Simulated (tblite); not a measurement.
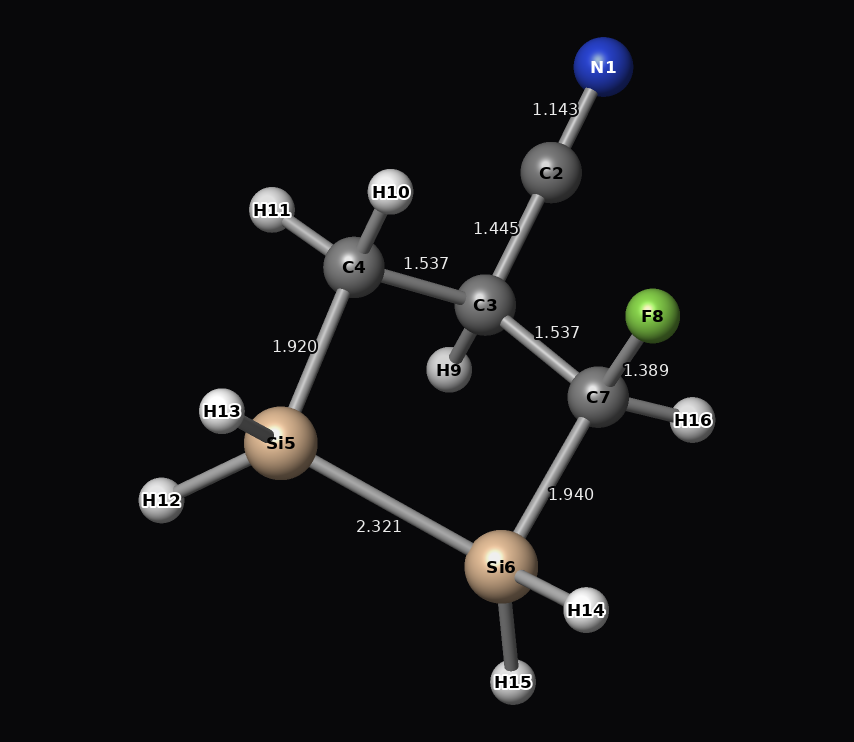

The numbers beside the sticks are distances in Å. Sticks don't show bond order. The geometry was computed by an optimisation with GFN2-xTB. A GFN2-xTB frequency run at this geometry shows a minimum.

### Which of the marked bonds are single, double, triple or aromatic?

N1–C2 triple; C2–C3 single; C3–C4 single; C3–C7 single; C4–Si5 single; Si5–Si6 single; Si6–C7 single; C7–F8 single.

### Write the SMILES.

N#C[C@@H]1C[SiH2][SiH2][C@@H]1F

Timing: the GFN2-xTB harmonic vibrations run behind this (16 atoms in its input) needed 1.4 s of wall time on one thread of Intel Xeon Platinum 8488C, with a peak memory of 0.18 GiB. The host was shared, so the time is rough.
